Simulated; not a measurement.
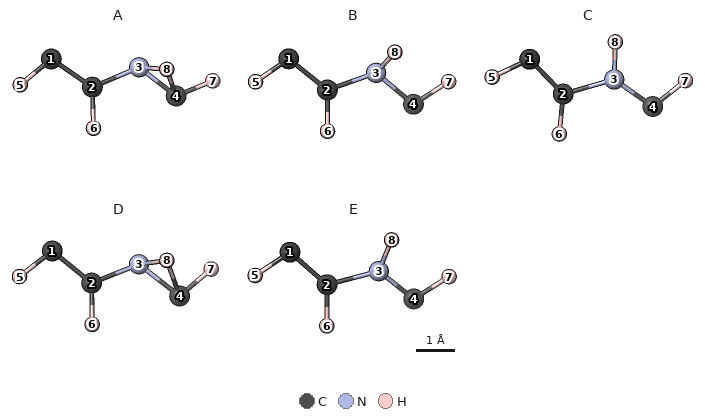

5 geometries from one relaxation of C$_{3}$H$_{4}$N (charge −1), in shuffled order. A ball-and-stick model, seen face on.



Computed with an electronic-structure code, RKS PBE-D4/def2-SVPD. Set-up: force threshold 0.03 eV/Å; at most 250 steps.

Put them in the order of the run, from the start to the converged end.

A, D, B, E, C. They are steps 0, 3, 6, 7, 14, at +91.3 kcal/mol, +57.3 kcal/mol, +22.4 kcal/mol, +8.14 kcal/mol relative to the last. The atom that moves furthest after the best rigid fit is H8 (0.98 Å). By element the largest moves are H 0.98 Å, N 0.39 Å, C 0.34 Å. Some distances before and after: C4–H8 1.109 → 2.100 Å, N3–C4 1.270 → 1.318 Å, C2–N3 1.400 → 1.438 Å, C4–H7 1.091 → 1.128 Å. Bond angles that change, for instance: C4–N3–H8 56.7° → 125.2°, N3–C4–H7 120.0° → 105.4°, C2–N3–H8 120.4° → 105.9°. Over 13 accepted moves (14 points after the start) the energy falls by 91.3 kcal/mol. The largest force component goes from 7.3 to 0.012 eV/Å. The line search rejected the trial step at point 10 of the run, counted from 0. Cost: 24 s on 2 threads of Arm Neoverse V1, on a shared host.
